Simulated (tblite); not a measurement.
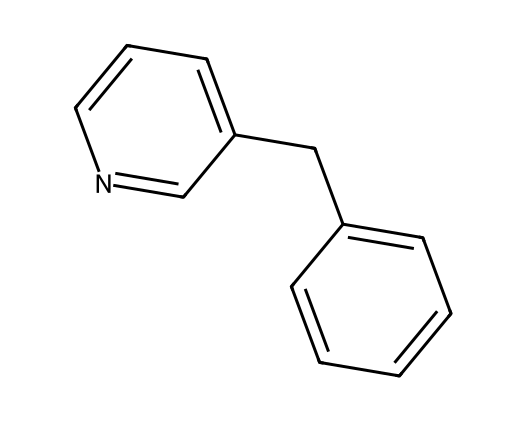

Figure made from data computed with tblite.

> Transcribe the drawing into SMILES.

c1ccc(Cc2cccnc2)cc1

> What is the molecular formula?

C12H11N.

> An optimisation with GFN2-xTB gave a structure of which point group?

C1. Other conformers may differ.

Timing: the GFN2-xTB harmonic vibrations run behind this (24 atoms in its input) needed 2.1 s of wall time on 2 threads of Intel Xeon Platinum 8259CL, with a peak memory of 0.18 GiB. The host was shared with other jobs.
